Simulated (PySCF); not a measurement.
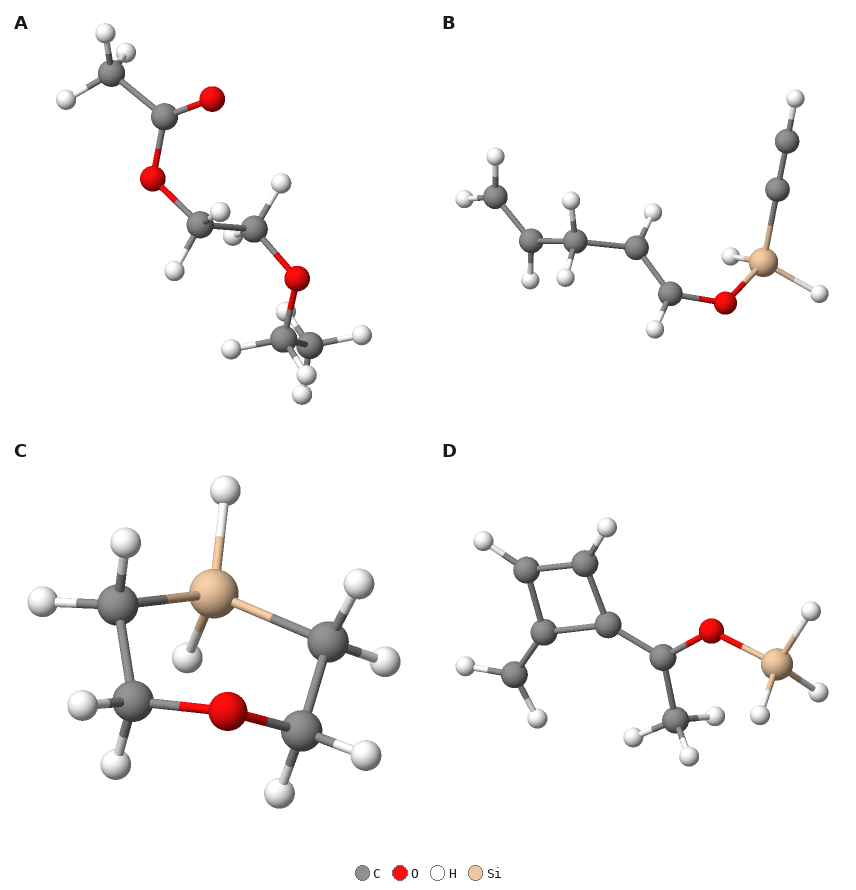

(Drawn from a calculation with PySCF.)

Which panel belongs to which SMILES?
(1) CCOCCOC(C)=O
(2) C#C[SiH2]O/C=C/CC=C
(3) C=C1C=C/C1=C(/C)O[SiH3]
(4) C1C[SiH2]CCO1

A is (1), B is (2), C is (4), D is (3).

Time and hardware: 4 timed runs behind this (inputs of 16 to 21 atoms) took 84 s to 9.1 min of wall time each, on one thread (processor not recorded).
